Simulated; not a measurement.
# Infrared and Raman spectrum of BeSe from first principles

BeSe (space group P6₃mc, No. 186); a = 3.616 Å and c = 5.962 Å. The modes were computed with PBEsol by linear response (a plane-wave cutoff of 420 eV and 6 × 6 × 4 k-points), at the computed lattice constants. Each line is drawn with a width of 8 cm⁻¹, chosen for the plot; the lines are those of transverse modes, and the longitudinal ones of polar modes lie higher.

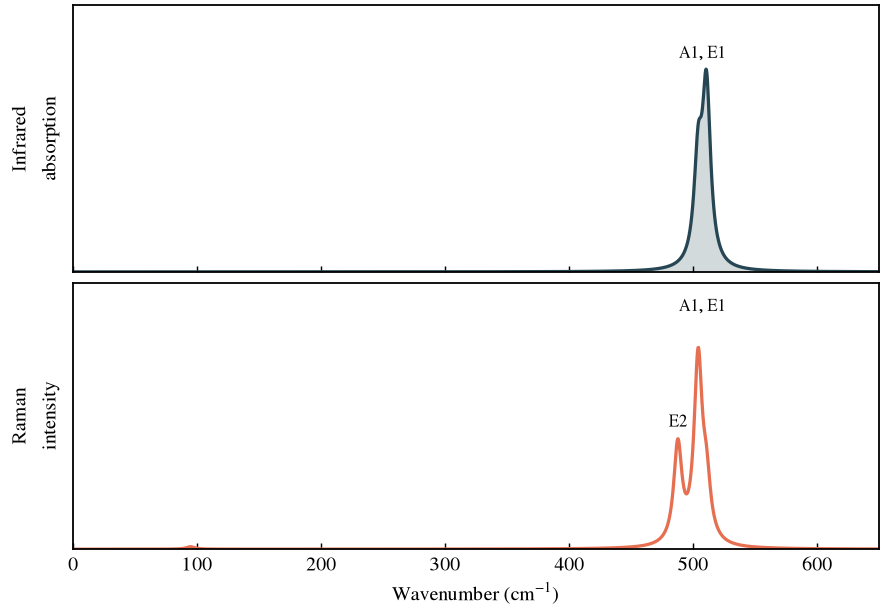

The primitive cell has four atoms, so there are 9 optical modes at the zone centre; they fall on six frequencies. The strongest infrared line is the E1 one at 511.1 cm⁻¹. The strongest Raman line is the A1 one at 504.4 cm⁻¹. The crystal lacks a centre of inversion, which lets modes appear in both spectra: 504 and 511 cm⁻¹. The modes at 220 and 562 cm⁻¹ have next to no strength in either spectrum.

| frequency (cm⁻¹) | modes | infrared (strongest = 100) | Raman (strongest = 100) |
| --- | --- | --- | --- |
| 95.1 | 2 | 0 | 1.3 |
| 219.8 | 1 | 0 | 0 |
| 488.0 | 2 | 0 | 54 |
| 504.4 | 1 | 58 | 100 |
| 511.1 | 2 | 100 | 29 |
| 562.4 | 1 | 0 | 0 |

This is a hypothetical crystal: its structure was drawn up for calculations, not measured.

Run time: 2.9 min on 4 threads of Arm Neoverse V2, shared host (DFPT phonons and Raman tensors, PBEsol, BeSe, 4 atoms, k-mesh 6×6×4, cutoff 420 eV).
